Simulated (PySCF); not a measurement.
# UBLYP/def2-TZVPPD run of SiH (SMILES [SiH])

Aim: the vertical doublet–quartet gap of SiH at UBLYP/def2-TZVPPD, from 2 runs. 

Program for the calculation: PySCF 2.14.0.

11 further runs of the same task are left out: 1 that didn't finish, 10 set aside as unsound or not needed. Runs told in other sessions of the task aren't counted.

## (1) The molecule

SiH has 2 atoms, charge 0, and is taken as a doublet. As SMILES, `[SiH]`. The coordinates come from a GFN2-xTB relaxation.

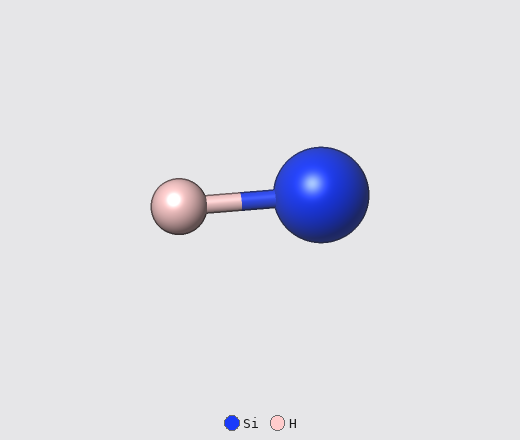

Viewed from a chosen angle; silicon blue, hydrogen pink.

## (2) A single-point energy at UBLYP/def2-TZVPPD

The input, start.xyz:

```xyz
2

Si     0.000000     0.000000     0.000000
H      0.000000     0.000000     1.516560
```

The input, job.py:

```python
from pyscf import gto, dft

mol = gto.M(
    atom='start.xyz',
    basis='def2-tzvppd',
    verbose=4,
    max_memory=1860,
    spin=1,
)

mf = dft.UKS(mol, xc='blyp')
mf.conv_tol = 1e-10
mf.grids.level = 5
mf.kernel()
if not mf.converged:
    mf = mf.newton().run(mf.mo_coeff, mf.mo_occ)

etot = mf.e_tot
print('Final energy', etot)
```

Launch:

```
$ OMP_NUM_THREADS=1 python job.py
```

Standard output:

```text
PySCF version 2.14.0

[INPUT] num. atoms = 2
[INPUT] num. electrons = 15
[INPUT] charge = 0
[INPUT] spin (= nelec alpha-beta = 2S) = 1
[INPUT] symmetry False subgroup None
[INPUT] Mole.unit = angstrom
[INPUT] Symbol           X                Y                Z      unit          X                Y                Z       unit  Magmom
[INPUT]  1 Si     0.000000000000   0.000000000000   0.000000000000 AA    0.000000000000   0.000000000000   0.000000000000 Bohr   0.0
[INPUT]  2 H      0.000000000000   0.000000000000   1.516560000000 AA    0.000000000000   0.000000000000   2.865883051470 Bohr   0.0

nuclear repulsion = 4.88505628058237
number of shells = 23
number of NR pGTOs = 88
number of NR cGTOs = 65
basis = def2-tzvppd
ecp = {}

[... 34 lines left out ...]
[... the frontier-level lines of each cycle are left out ...]
[... 40 lines left out ...]
converged SCF energy = -289.993622552902  <S^2> = 0.75403641  2S+1 = 2.0040323
Final energy -289.9936225529019
```

Wall time 4.2 s (1 thread of Arm Neoverse V2, shared host); peak memory 0.31 GiB.

## (3) The quartet at the same level

The input, run.py:

```python
from pyscf import gto, dft

mol = gto.Mole()
mol.atom = [
    ('Si', (0.000000, 0.000000, 0.000000)),
    ('H', (0.000000, 0.000000, 1.516560)),
]
mol.spin = 3
mol.verbose = 3
mol.max_memory = 1860
mol.basis = 'def2-tzvppd'
mol.build()

calc0 = dft.UKS(mol, xc='blyp')
calc0.grids.level = 5
calc0.conv_tol = 1e-10
calc0.kernel()
if not calc0.converged:
    calc0 = calc0.newton().run(calc0.mo_coeff, calc0.mo_occ)

energy = calc0.e_tot
print('Final energy', energy)
```

Launch:

```
$ OMP_NUM_THREADS=1 python run.py
```

Standard output:

```text
WARN: HOMO -0.131363433104252 >= LUMO -0.250966995823395

WARN: HOMO -0.182703852733145 >= LUMO -0.242843410312489

WARN: HOMO -0.166490989695338 >= LUMO -0.224416486166275

WARN: HOMO -0.166116907551421 >= LUMO -0.220403551892119

WARN: HOMO -0.16587085763152 >= LUMO -0.219249133145093

WARN: HOMO -0.165868684338836 >= LUMO -0.21932048124742

WARN: HOMO -0.165953654170631 >= LUMO -0.219348391279235

WARN: HOMO -0.16593407768007 >= LUMO -0.219321035972351

WARN: HOMO -0.165937789931114 >= LUMO -0.219323745605992

WARN: HOMO -0.165937730870569 >= LUMO -0.219323661145083

WARN: HOMO -0.165937731549786 >= LUMO -0.219323625232468

converged SCF energy = -289.923103582741  <S^2> = 3.7511018  2S+1 = 4.0005509
Final energy -289.9231035827412
```

Wall time 4.5 s (1 thread of Arm Neoverse V2, shared host); peak memory 0.31 GiB.

## (4) Outcome

At UBLYP/def2-TZVPPD:

```
                                        quantity          value
                           doublet: total energy  -289.99362 Eh
                          doublet: dipole moment         0.05 D
     doublet: HOMO energy (highest over α and β)       -4.24 eV
      doublet: LUMO energy (lowest over α and β)       -3.99 eV
                                   doublet: ⟨S²⟩          0.754
                           quartet: total energy  -289.92310 Eh
                          quartet: dipole moment         0.02 D
     quartet: HOMO energy (highest over α and β)       -4.52 eV
                                   quartet: ⟨S²⟩          3.751
vertical energy of the quartet above the doublet       1.919 eV
```

At this shape the quartet lies 1.92 eV (185 kJ/mol) above the doublet.
